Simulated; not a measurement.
# Charge states of K_B in BN

K on a B site (K_B) in BN (P6₃mc), in a supercell of 128 atoms, by r²SCAN. Formation energies are given with chemical potentials of the pure elements. For B that is the B-rich limit. Other conditions shift all charge states alike, by an amount that depends on the compounds of K too. The solid line is the lowest formation energy, dotted lines continue each charge state, and the slope is the charge.

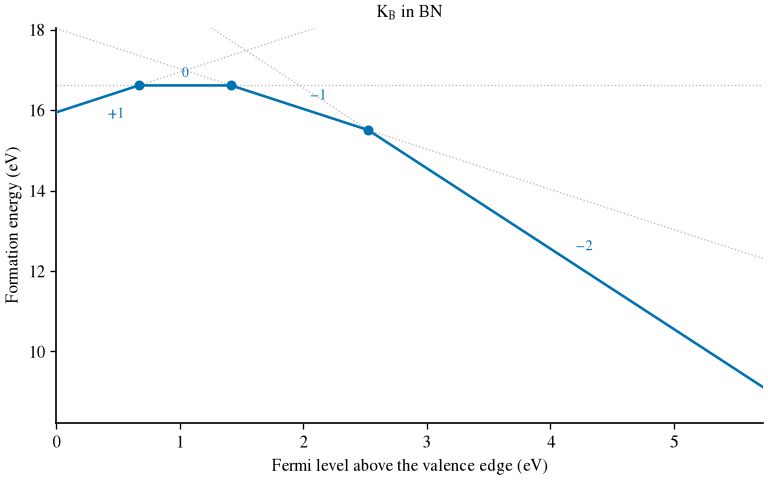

As the Fermi level rises through the gap, the lowest state goes +1 → 0 → −1 → −2. The transition levels are ε(+1/0) = 0.67 eV, ε(0/−1) = 1.42 eV and ε(−1/−2) = 2.52 eV, counted from the valence edge.

Charge states from +1 to −2 were run. The corrections for finite cell size reach 0.79 eV. The gap is 5.72 eV in r²SCAN, as a rule still less than the measured one. K is taken from the pure element. If one of its compounds is more stable under these conditions, the defect costs more, by the same amount in every charge state.

Unless a measurement is named, the values are calculated.

Wall times in the study that this comes from, which may hold more runs than are used here, all on 4 threads of Arm Neoverse V1, shared host:

| run | level | formula | atoms | charge | k-mesh | cutoff | runs | wall time |
| --- | --- | --- | --- | --- | --- | --- | --- | --- |
| relaxation of atoms | r2SCAN | KB63N64 | 128 | -2 | 1×1×1 | 500 eV | 1 | 4 min |
| relaxation of atoms | r2SCAN, spin-polarised | KB63N64 | 128 | -1 | 1×1×1 | 500 eV | 1 | 35 min |
| relaxation of atoms | r2SCAN | KB63N64 | 128 | 0 | 1×1×1 | 500 eV | 1 | 8.6 min |
| relaxation of atoms | r2SCAN, spin-polarised | KB63N64 | 128 | 0 | 1×1×1 | 500 eV | 1 | 13 min |
| relaxation of atoms | r2SCAN, spin-polarised | KB63N64 | 128 | +1 | 1×1×1 | 500 eV | 2 | 13 to 15 min each |
| relaxation of atoms | r2SCAN | BN | 16 | 0 | 2×2×2 | 500 eV | 1 | 4.5 s |
| SCF and bands | r2SCAN | BN | 4 | 0 | 12×12×7 | 500 eV | 2 | 5.5 to 5.8 s each |
| SCF, from a saved state | r2SCAN | KB63N64 | 128 | -2 | 2×2×2 | 500 eV | 1 | 3.8 min |
| SCF, from a saved state | r2SCAN | KB63N64 | 128 | 0 | 2×2×2 | 500 eV | 5 | 4.5 to 5 min each |
| SCF and fields at the nuclei, from a saved state | r2SCAN, spin-polarised | KB63N64 | 128 | -1 | 2×2×2 | 500 eV | 1 | 9.5 min |
| SCF and fields at the nuclei, from a saved state | r2SCAN, spin-polarised | KB63N64 | 128 | 0 | 2×2×2 | 500 eV | 1 | 10 min |
| SCF and fields at the nuclei, from a saved state | r2SCAN, spin-polarised | KB63N64 | 128 | +1 | 2×2×2 | 500 eV | 2 | 9.3 to 9.7 min each |
| SCF | r2SCAN | BN | 16 | 0 | 4×4×4 | 500 eV | 1 | 6.2 s |
| place-levels (post-processing) | r2SCAN | KB63N64 | 128 | 0 | – | – | 1 | 1.2 s |

Each time is that of one step. Some steps read the files of earlier runs, which need not all be listed here.
